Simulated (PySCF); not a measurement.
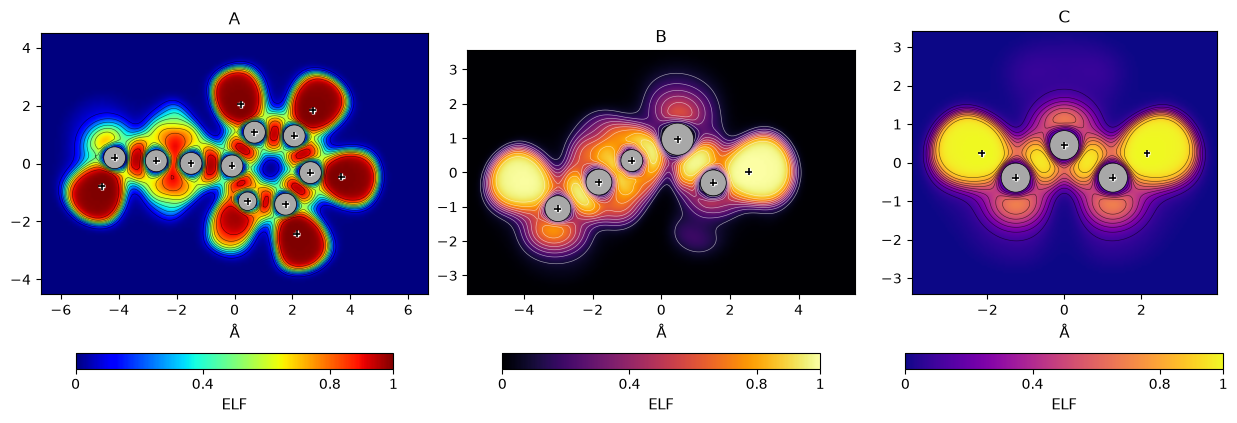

The ELF of 3 systems, each on a plane through atoms (crosses mark nuclei in the plane; grey discs cover the cores).

Computed with PBE0/def2-SVPD, SCF density, gas phase (PySCF 2.14.0).

System 1: C3H8S (SMILES CC(C)S), the plane of atoms C1, C2 and C3. Geometry: GFN2-xTB.

```xyz
12

C     0.5947    1.1430   -0.3380
C     0.1295   -0.0064    0.5398
C    -1.1850   -0.6030    0.0664
S     1.4258   -1.3081    0.6290
H    -0.1333    1.9516   -0.3073
H     0.7028    0.8149   -1.3706
H     1.5530    1.5252    0.0056
H     0.0396    0.3252    1.5772
H    -1.0974   -0.9525   -0.9611
H    -1.4733   -1.4428    0.6941
H    -1.9702    0.1495    0.1096
H     1.4150   -1.5973   -0.6707
```

System 2: C8H7N (SMILES CC#Cc1ccccn1), the plane of atoms C6, C7 and C8. Geometry: GFN2-xTB.

```yaml
atoms:
  - { symbol: C, position_ang: [3.6823, -0.7539, -0.2908] }
  - { symbol: C, position_ang: [2.2701, -0.4944, -0.1461] }
  - { symbol: C, position_ang: [1.0933, -0.2763, -0.0253] }
  - { symbol: C, position_ang: [-0.2916, -0.0148, 0.1304] }
  - { symbol: C, position_ang: [-0.7400, 0.7705, 1.1983] }
  - { symbol: C, position_ang: [-2.0964, 1.0048, 1.3183] }
  - { symbol: C, position_ang: [-2.9584, 0.4541, 0.3805] }
  - { symbol: C, position_ang: [-2.4114, -0.3121, -0.6387] }
  - { symbol: N, position_ang: [-1.1205, -0.5437, -0.7683] }
  - { symbol: H, position_ang: [4.0586, -1.2669, 0.5944] }
  - { symbol: H, position_ang: [3.8599, -1.3783, -1.1659] }
  - { symbol: H, position_ang: [4.2222, 0.1858, -0.4091] }
  - { symbol: H, position_ang: [-0.0319, 1.1778, 1.9042] }
  - { symbol: H, position_ang: [-2.4792, 1.6076, 2.1300] }
  - { symbol: H, position_ang: [-4.0239, 0.6141, 0.4388] }
  - { symbol: H, position_ang: [-3.0405, -0.7656, -1.3946] }
```

System 3: C3H7BFN, the plane of atoms N3, B4 and C5. Geometry: GFN2-xTB.

```tsv
atom	x (Å)	y (Å)	z (Å)
C	2.5279	0.4305	-0.5900
C	1.2460	-0.1361	-0.3122
N	0.2199	-0.6006	-0.0880
B	-1.1844	-1.0098	0.0679
C	-2.0262	0.4006	0.0196
F	-1.7050	1.1737	-1.0963
H	2.4500	1.0806	-1.4619
H	2.8672	1.0161	0.2645
H	3.2494	-0.3606	-0.7943
H	-1.4211	-1.7215	-0.8548
H	-1.2958	-1.5384	1.1268
H	-1.8299	1.0466	0.8819
H	-3.1024	0.2195	-0.0420
```

> Which map belongs to which system?

Panel A is system 2, C8H7N: the plane holds C, N and H. C–C (1.20 Å): the ELF peaks at about 0.85 between the atoms (a multiple bond). Panel B is system 3, C3H7BFN: the plane holds C, N, B and H. C–N (1.15 Å): the ELF peaks at about 0.85 between the atoms (a short, multiple covalent bond). Panel C is system 1, C3H8S: the plane holds C and H. C–C (1.52 Å): the ELF peaks at about 0.95 between the atoms (a shared electron pair).

Timing: 3 timed runs behind this (TDDFT PBE0/def2-SVPD; inputs of 12 to 16 atoms) took 22 to 86 s of wall time each, on one thread of Arm Neoverse N1. The hosts were shared, so the times are rough.
